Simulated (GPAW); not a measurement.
# CrGe2N4 monolayer in an electric field, part 2 of 3

Aim: the dipole that a field along the normal induces in CrGe2N4 monolayer.

GPAW 26.7.0; GPAW, PAW setups; layer in a repeated cell with vacuum, relaxation of atoms and in-plane cell (the session's first sound run).

So far, upper work function (eV): step 3 (plane waves, PBE) 5.86.

## (4) In a field

Level of this step: GPAW, PAW setups; slab in vacuum (GPAW).

A uniform field along the normal polarises the slab; the atoms stay fixed, so this is the electronic response alone.

The input, run.py:

```python
import json
import numpy as np
from ase import Atoms
from gpaw import GPAW, PW
from gpaw.external import ConstantElectricField

slab = Atoms(
    ['N', 'Ge', 'N', 'Cr', 'N', 'Ge', 'N'],
    positions=[
        [-0.00000, 0.00000, 8.00000],
        [-0.00000, 1.69131, 8.70904],
        [-0.00000, 1.69131, 10.60282],
        [-0.00000, -0.00000, 11.73759],
        [-0.00000, 1.69131, 12.87236],
        [-0.00000, 1.69131, 14.76615],
        [-0.00000, 0.00000, 15.47519]],
    cell=[[2.92943, -0.0, 0.0], [-1.46471, 2.53696, 0.0], [0.0, 0.0, 23.4752]],
    pbc=[True, True, False])

slab.calc = GPAW(mode=PW(500), xc='PBE', kpts={'size': (12, 12, 1), 'gamma': True},
                 occupations={'name': 'fermi-dirac', 'width': 0.05}, nbands='200%',
                 convergence={'density': 1e-05}, maxiter=200,
                 poissonsolver={'dipolelayer': 'xy'},
                 external=ConstantElectricField(-0.2, [0, 0, 1]),
                 symmetry={'tolerance': 1e-3}, txt='slab.txt')
result = {}
energy = slab.get_potential_energy()
fermi = slab.calc.get_fermi_level()
v = slab.calc.get_electrostatic_potential().mean((0, 1)) - fermi
n = slab.calc.get_pseudo_density().mean((0, 1))
L = slab.cell[2, 2]
z = np.arange(len(v)) * L / len(v)
low, high = slab.positions[:, 2].min(), slab.positions[:, 2].max()
below, above = np.interp([low - 5.8, high + 5.8], z, v)
slopes = [np.interp(x, z, np.gradient(v, z)) for x in (low - 5.8, high + 5.8)]
eps = np.array([[slab.calc.get_eigenvalues(k, s) for k in range(len(slab.calc.get_ibz_k_points()))]
                for s in range(slab.calc.get_number_of_spins())]) - fermi
top, bottom = eps[eps < 0].max(), eps[eps > 0].min()
dipole = slab.get_dipole_moment()[2]
print(f'energy {energy:.4f} eV, Fermi level {fermi:.4f} eV, dipole {dipole:.5f} e A')
print(f'potential 5.8 A off the faces, from the Fermi level: lower {below:.4f} eV, upper {above:.4f} eV')
print(f'slope of the potential there: lower {slopes[0]:.5f}, upper {slopes[1]:.5f} eV/A')
print(f'nearest levels on the mesh: {top:.4f} and {bottom:.4f} eV')
print('magnetic moment', round(slab.get_magnetic_moment(), 3))
result.update(energy=energy, fermi=fermi, dipole=dipole, below=below, above=above, slopes=slopes, edges=[top, bottom],
              z=z.tolist(), v=v.tolist(), n=n.tolist(), positions=slab.positions.tolist(),
              forces=slab.get_forces(apply_constraint=False).tolist(), moments=slab.get_magnetic_moments().tolist())
json.dump(result, open('result.json', 'w'))
```

The run is started by

```bash
$ OMP_NUM_THREADS=1 OPENBLAS_NUM_THREADS=1 python run.py
```

The log of the run:

```text
energy -49.8255 eV, Fermi level 0.3809 eV, dipole -0.06916 e A
potential 5.8 A off the faces, from the Fermi level: lower 5.0171 eV, upper 6.7010 eV
slope of the potential there: lower -0.00098, upper 0.00098 eV/A
nearest levels on the mesh: -0.1732 and 0.1267 eV
magnetic moment 0.0
```

Elapsed: 7 min, on 1 thread of Intel Xeon Platinum 8259CL at 2.50GHz (Skylake/Cascade Lake), shared host; peak memory 0.53 GiB.

Numbers from this step:

```
dipole along the normal                                         : -0.06916 e·Å
levels nearest the Fermi level on the mesh                      : -0.1732, 0.1267 eV from the Fermi level
potential below the slab, the applied field's own ramp left out : 5.017 eV from the Fermi level
potential above the slab, the applied field's own ramp left out : 6.701 eV from the Fermi level
```

The electrostatic potential energy of an electron (without an applied field's), less the Fermi level, planar mean oscillates, so the rows of the table below give means over windows of 1.13 Å about each position, cut where the curve ends. Its maxima inside the range that stand out by 2 % of the span (Å: eV): 10.0: 0.0695, 11.1: -7.08, 12.5: -6.82, 13.6: 0.751. Its minima: 8.6: -24.4, 10.6: -12.6, 11.7: -17.9, 12.9: -12.2, 14.8: -23.3.

The electrostatic potential energy of an electron (without an applied field's), less the Fermi level, planar mean by z; means over each step:

```
z (Å)  electrostatic potential energy of an electron (without an applied field's), less the Fermi level, planar mean (eV)
 0.56                                                                                                                5.16
 1.69                                                                                                                5.02
 2.82                                                                                                                5.02
 3.95                                                                                                                5.01
 5.08                                                                                                                5.01
 6.21                                                                                                                4.87
 7.34                                                                                                               -1.23
 8.47                                                                                                               -21.1
 9.60                                                                                                               -4.37
10.73                                                                                                               -8.46
11.86                                                                                                               -13.3
12.99                                                                                                               -6.26
14.12                                                                                                               -7.93
15.25                                                                                                               -17.7
16.38                                                                                                                3.84
17.52                                                                                                                6.63
18.64                                                                                                                6.69
19.77                                                                                                                6.70
20.90                                                                                                                6.70
22.04                                                                                                                6.70
23.16                                                                                                                6.59
```

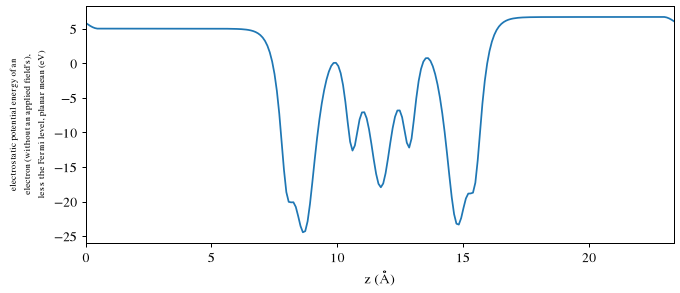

Electrostatic potential energy of an electron (without an applied field's), less the Fermi level, planar mean, plotted against z.

Force by atom:

```
atom  x (eV/Å)  y (eV/Å)  z (eV/Å)   size
  N1     0.000     0.000     0.041  0.041
 Ge2     0.000     0.000    -0.032  0.032
  N3    -0.001     0.000    -0.016  0.016
 Cr4     0.000     0.000     0.011  0.011
  N5    -0.001     0.000     0.082  0.082
 Ge6     0.000     0.000    -0.148  0.148
  N7     0.000     0.000     0.063  0.063
```

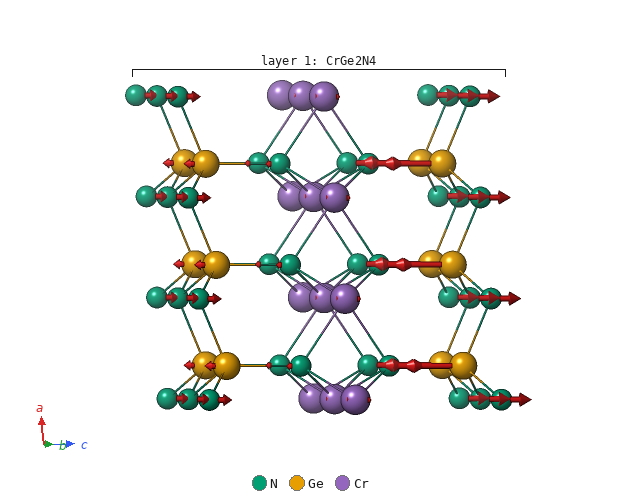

Force as arrows, the longest 0.148 eV/Å. Bonds to atoms that aren't drawn are left out. 3×2×1 cells are drawn. Some periodic images of atoms are drawn too.

The dipole is now -0.0692 e Å, against 0.0014 in the run without a field.

## (5) Field on

run.py, as its differences from that of step 4:

```diff
@@ -23,3 +23,3 @@
                  poissonsolver={'dipolelayer': 'xy'},
-                 external=ConstantElectricField(-0.2, [0, 0, 1]),
+                 external=ConstantElectricField(-0.1, [0, 0, 1]),
                  symmetry={'tolerance': 1e-3}, txt='slab.txt')
```

The log of the run:

```text
energy -49.8203 eV, Fermi level 0.3814 eV, dipole -0.03458 e A
potential 5.8 A off the faces, from the Fermi level: lower 5.4370 eV, upper 6.2790 eV
slope of the potential there: lower -0.00098, upper 0.00098 eV/A
nearest levels on the mesh: -0.1733 and 0.1269 eV
magnetic moment 0.0
```

Run time: 6.1 min. Hardware: 1 thread; peak memory 0.53 GiB.

This step gave:

| Property | Result |
| --- | --- |
| dipole along the normal | -0.03458 e·Å |
| levels nearest the Fermi level on the mesh | -0.1733, 0.1269 eV from the Fermi level |
| potential below the slab, the applied field's own ramp left out | 5.437 eV from the Fermi level |
| potential above the slab, the applied field's own ramp left out | 6.279 eV from the Fermi level |

The electrostatic potential energy of an electron (without an applied field's), less the Fermi level, planar mean oscillates, so the rows of the table below give means over windows of 1.22 Å about each position, cut where the curve ends. Its maxima inside the range that stand out by 2 % of the span (Å: eV): 10.0: 0.236, 11.1: -7.02, 12.4: -6.89, 13.6: 0.576. Its minima: 8.6: -24.2, 10.6: -12.5, 11.7: -17.9, 12.9: -12.3, 14.8: -23.6.

The electrostatic potential energy of an electron (without an applied field's), less the Fermi level, planar mean by z; means over each step:

```
z (Å)  electrostatic potential energy of an electron (without an applied field's), less the Fermi level, planar mean (eV)
 0.61                                                                                                                5.50
 1.83                                                                                                                5.44
 3.05                                                                                                                5.44
 4.27                                                                                                                5.43
 5.49                                                                                                                5.42
 6.71                                                                                                                4.62
 7.93                                                                                                               -12.8
 9.15                                                                                                               -12.7
10.37                                                                                                               -5.74
11.59                                                                                                               -12.9
12.81                                                                                                               -7.44
14.03                                                                                                               -6.59
15.25                                                                                                               -17.7
16.47                                                                                                                3.99
17.69                                                                                                                6.23
18.91                                                                                                                6.27
20.13                                                                                                                6.28
21.35                                                                                                                6.28
22.57                                                                                                                6.27
```

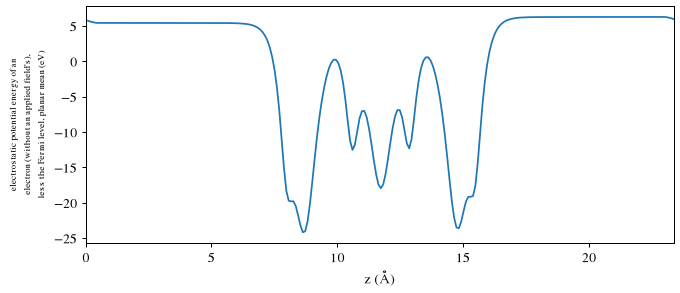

Electrostatic potential energy of an electron (without an applied field's), less the Fermi level, planar mean, plotted against z.

Force by atom:

```
atom  x (eV/Å)  y (eV/Å)  z (eV/Å)   size
  N1     0.000     0.000     0.016  0.016
 Ge2     0.000     0.000     0.013  0.013
  N3    -0.001     0.000    -0.033  0.033
 Cr4     0.000     0.000     0.006  0.006
  N5    -0.001     0.000     0.065  0.065
 Ge6     0.000     0.000    -0.103  0.103
  N7     0.000     0.000     0.037  0.037
```

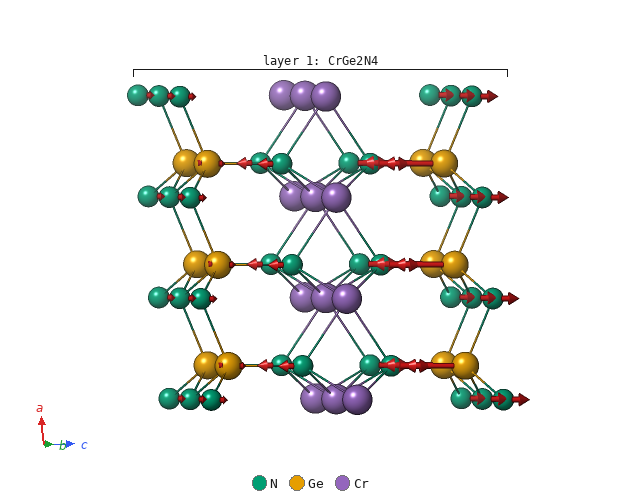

Force as arrows, the longest 0.103 eV/Å. Bonds to atoms that aren't drawn are left out. 3×2×1 cells are drawn. Some periodic images of atoms are drawn too.

The dipole is now -0.0346 e Å, against 0.0014 in the run without a field.

## (6) In a field

run.py, as its differences from that of step 5:

```diff
@@ -23,3 +23,3 @@
                  poissonsolver={'dipolelayer': 'xy'},
-                 external=ConstantElectricField(-0.1, [0, 0, 1]),
+                 external=ConstantElectricField(-0.05, [0, 0, 1]),
                  symmetry={'tolerance': 1e-3}, txt='slab.txt')
```

The log of the run:

```text
energy -49.8190 eV, Fermi level 0.3815 eV, dipole -0.01729 e A
potential 5.8 A off the faces, from the Fermi level: lower 5.6473 eV, upper 6.0683 eV
slope of the potential there: lower -0.00098, upper 0.00098 eV/A
nearest levels on the mesh: -0.1734 and 0.1269 eV
magnetic moment 0.0
```

Wall time 6.5 min (1 thread); peak memory 0.53 GiB.

## (7) Field on

run.py, as its differences from that of step 6:

```diff
@@ -23,3 +23,3 @@
                  poissonsolver={'dipolelayer': 'xy'},
-                 external=ConstantElectricField(-0.05, [0, 0, 1]),
+                 external=ConstantElectricField(0.05, [0, 0, 1]),
                  symmetry={'tolerance': 1e-3}, txt='slab.txt')
```

The log of the run:

```text
energy -49.8190 eV, Fermi level 0.3815 eV, dipole 0.01729 e A
potential 5.8 A off the faces, from the Fermi level: lower 6.0683 eV, upper 5.6473 eV
slope of the potential there: lower -0.00098, upper 0.00098 eV/A
nearest levels on the mesh: -0.1734 and 0.1269 eV
magnetic moment 0.0
```

Elapsed: 6.2 min, on 1 thread; peak memory 0.53 GiB.

## (8) Field on

run.py, as its differences from that of step 7:

```diff
@@ -23,3 +23,3 @@
                  poissonsolver={'dipolelayer': 'xy'},
-                 external=ConstantElectricField(0.05, [0, 0, 1]),
+                 external=ConstantElectricField(0.1, [0, 0, 1]),
                  symmetry={'tolerance': 1e-3}, txt='slab.txt')
```

The log of the run:

```text
energy -49.8203 eV, Fermi level 0.3814 eV, dipole 0.03459 e A
potential 5.8 A off the faces, from the Fermi level: lower 6.2791 eV, upper 5.4370 eV
slope of the potential there: lower -0.00098, upper 0.00098 eV/A
nearest levels on the mesh: -0.1733 and 0.1269 eV
magnetic moment 0.0
```

Run time: 6.3 min. Hardware: 1 thread; peak memory 0.53 GiB.

The electrostatic potential energy of an electron (without an applied field's), less the Fermi level, planar mean oscillates, so the rows of the table below give means over windows of 1.22 Å about each position, cut where the curve ends. Its maxima inside the range that stand out by 2 % of the span (Å: eV): 9.9: 0.576, 11.1: -6.89, 12.4: -7.02, 13.5: 0.236. Its minima: 8.6: -23.6, 10.6: -12.3, 11.7: -17.9, 12.9: -12.5, 14.8: -24.2.

The electrostatic potential energy of an electron (without an applied field's), less the Fermi level, planar mean by z; means over each step:

```
z (Å)  electrostatic potential energy of an electron (without an applied field's), less the Fermi level, planar mean (eV)
 0.61                                                                                                                6.21
 1.83                                                                                                                6.28
 3.05                                                                                                                6.28
 4.27                                                                                                                6.28
 5.49                                                                                                                6.26
 6.71                                                                                                                5.44
 7.93                                                                                                               -12.1
 9.15                                                                                                               -12.3
10.37                                                                                                               -5.48
11.59                                                                                                               -12.9
12.81                                                                                                               -7.64
14.03                                                                                                               -7.01
15.25                                                                                                               -18.4
16.47                                                                                                                3.19
17.69                                                                                                                5.39
18.91                                                                                                                5.43
20.13                                                                                                                5.44
21.35                                                                                                                5.44
22.57                                                                                                                5.44
```

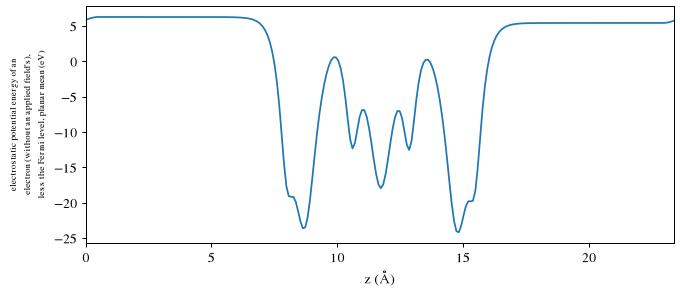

Electrostatic potential energy of an electron (without an applied field's), less the Fermi level, planar mean, plotted against z.

The dipole is now 0.0346 e Å, against 0.0014 in the run without a field.

(Part 2 of 3 ends here.)

[Logs are printed without paths, hosts, clocks, repeated set-up lines and the standing remarks that a program may print on its own settings, such as how far it seeks lower states.]

[Hosts, paths, dates, database ids (printed as entryN), source tags and the programs' standing remarks are cut or masked in the printed files.]
